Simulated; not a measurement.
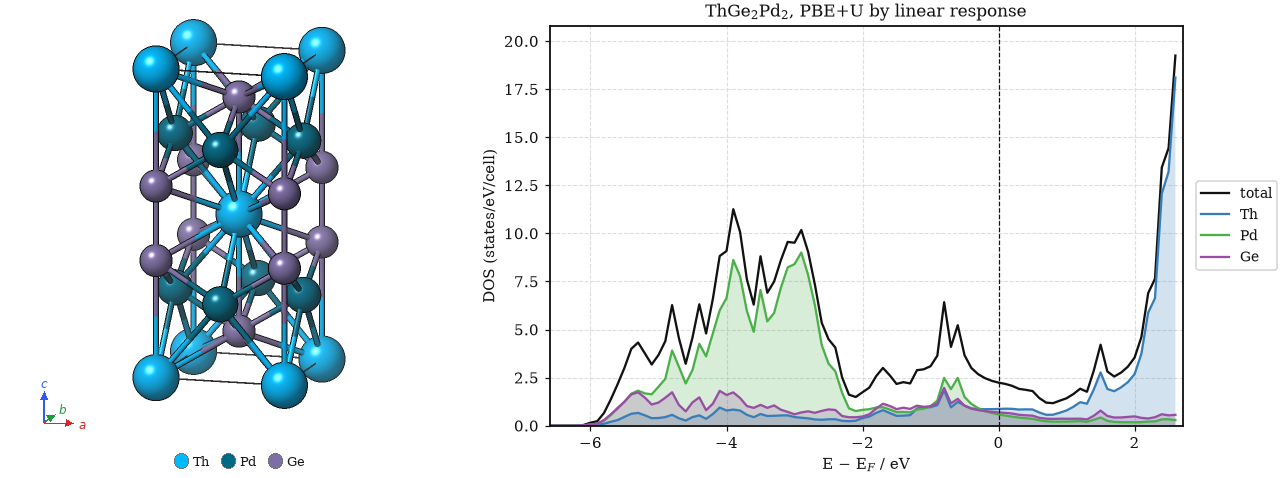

Density of states of ThGe2Pd2, space group I4/mmm (No. 139), 5 atoms in the cell, ThCr2Si2 type, beside the structure. DFT PBE+U by linear response, scalar-relativistic, plane waves, PAW, no spin polarisation, 9×9×9 k mesh, 420 eV cutoff, Gaussian smearing of 0.05 eV. Energies are counted from the Fermi level. The partial curves are projected on Löwdin-orthogonalised atomic shells.

It is a metal. The density of states at the Fermi level is about 2.3 per eV and cell (mean within 0.25 eV), or 0.45 per atom. By projected weight, the states within 0.3 eV of the Fermi level are Th (40 %), Ge (30 %) and Pd (30 %).

The cell is at 5 GPa in this functional. Spin-orbit coupling is left out, which matters for Th.

The run behind this (5 atoms in its input) took 4.1 min of wall time on 8 threads of Arm Neoverse V1, with a peak memory of 3.2 GiB. The host was shared with other jobs. The program was a development build.
